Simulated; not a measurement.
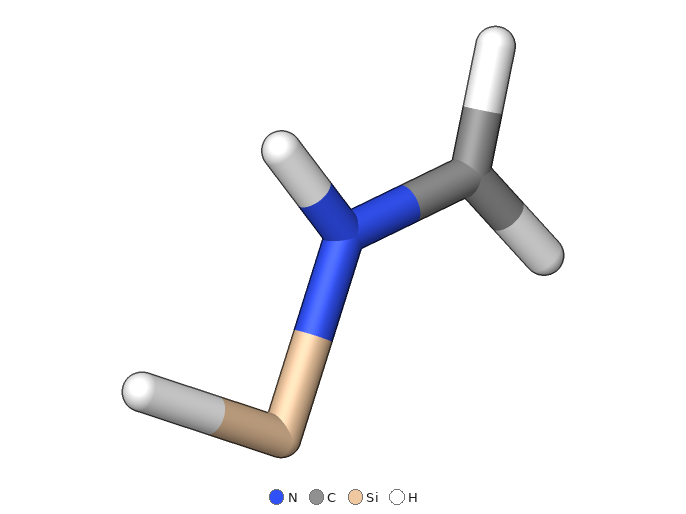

Rendered structure (stick style).

The species is neutral and a spin doublet. The geometry was computed by an optimisation with PBE0-D4/def2-TZVP. No frequency run is at hand to confirm it as a minimum.

Description:

It has 7 atoms: 1 carbon, 4 hydrogen, 1 nitrogen and 1 silicon (CH₄NSi). This geometry has Cs symmetry. It is an open-shell species. All atoms lie on one plane. Coordination: 1 N trigonal planar; 1 C trigonal planar; 1 Si bent.

The parts below concern this one geometry. Atoms keep their numbers from picture to picture.

### Dipole moment

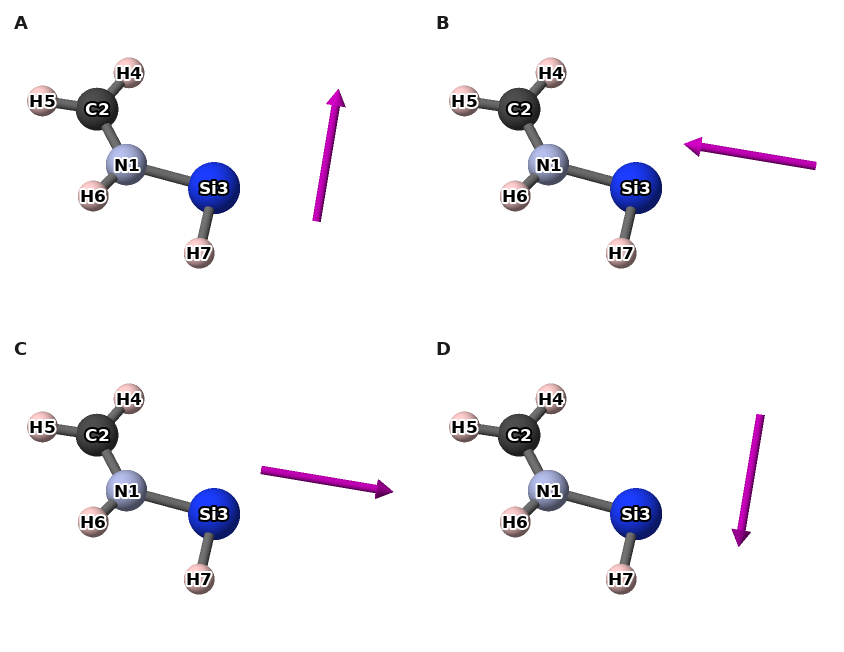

The same molecule four times, each with an arrow. No frequency run is at hand to confirm it as a minimum. Method: UKS PBE0-D4/def2-TZVP.

> Which arrow points along the dipole moment, from the negative to the positive end?

B. The dipole moment is 2.72 D; it points from the side of Si3, H7 to the side of H5 (the outermost atoms at the two ends).

### Charges

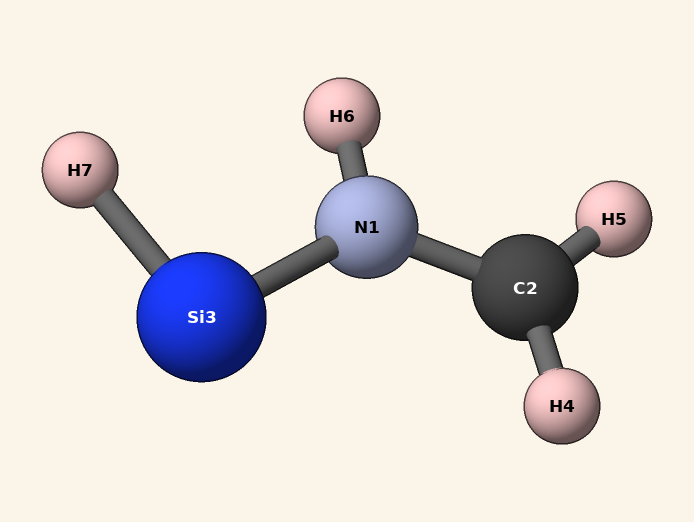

The questions are on Mulliken charges. No frequency run is at hand to confirm it as a minimum. Level of theory: UKS PBE0-D4/def2-TZVP.

> Which atom carries the highest charge (most positive or least negative)?

H6 (0.24 e).

> And the lowest?

N1 (−0.27 e).

Give the Mulliken charges atom by atom.

| atom | value (e) |
| --- | --- |
| N1 | −0.27 |
| C2 | −0.19 |
| Si3 | 0.00 |
| H4 | 0.14 |
| H5 | 0.15 |
| H6 | 0.24 |
| H7 | −0.07 |

### Electronic properties

No frequency run is at hand to confirm it as a minimum. Method: UKS PBE0-D4/def2-TZVPP.

> What is the dispersion correction?

−9.6 kJ/mol.

> What is the HOMO energy (Kohn–Sham orbital)?

−5.11 eV.

> Give the ⟨S²⟩ of the determinant at this level.

0.766.

Mulliken values depend strongly on the basis set and can even reverse the polarity of a bond.

Wall time of the runs with 7 atoms in the input: PBE0-D4/def2-TZVPP, 6.5 s; PBE0-D4/def2-TZVP, 42 s. They ran on 2 threads of Arm Neoverse N1. Launch command: `dft run in.yaml --threads 2 --pin off --events-out ev --progress --plain --max-ram 4352MiB`. Each time covers all that its run computed. The hosts were shared, and the program was a development build.
